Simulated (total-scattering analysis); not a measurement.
# Who sits next to whom in liquid MgCl₂?

Liquid MgCl₂ at 1050 K, in a periodic box of 123 atoms; ab initio molecular dynamics, DFT, PBE, plane waves, PAW, Langevin thermostat, no spin, fixed volume, run in the unnamed code. The density is 1.67 g/cm³, the mean pressure 0.6 GPa. All curves are averages over 3.9 ps. Such a short run of a small cell gives bond lengths well, but not slow rearrangements or the number of rare bonds. How it was made: a classical melt of SiO2 with the elements renamed and the cell rescaled, then run at 1560 K with the same functional and set to 1050 K at once.

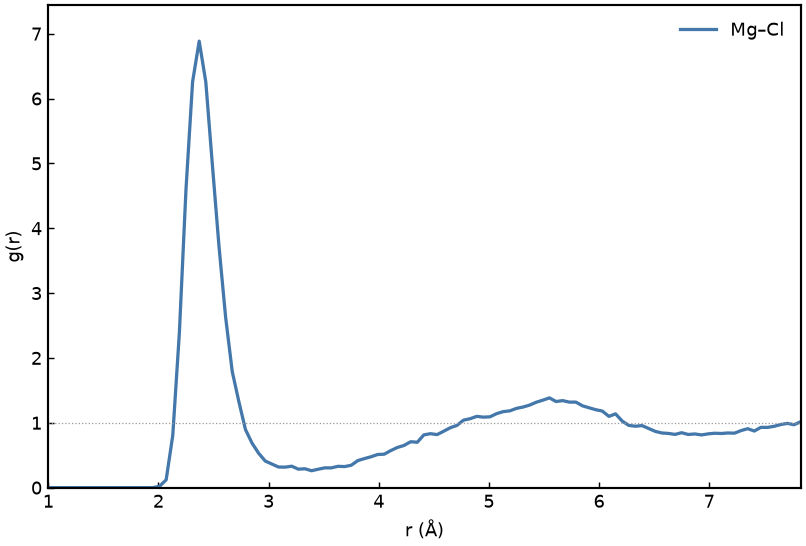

The Mg–Cl curve has its first peak at 2.36 Å and its first minimum at 3.40 Å. Counting up to there gives 4.53 Cl atoms around each Mg. Seen from Cl there are 2.27 Mg: the same bonds, shared out over 2.00 times as many atoms. g(r) doesn't fall to zero there (it stays at 0.28), so the count depends somewhat on where the shell is taken to end. Cl–Cl and Mg–Mg are left out.

Values given without a source come from calculations.

Run time: 22 min on 1 × NVIDIA GB200 (shared by up to 2 runs) with 16 threads of Arm Neoverse V2, shared host (unnamed code, dynamics of 2049 steps, PBE, MgCl2, 123 atoms, k-mesh 1×1×1, cutoff 420 eV).
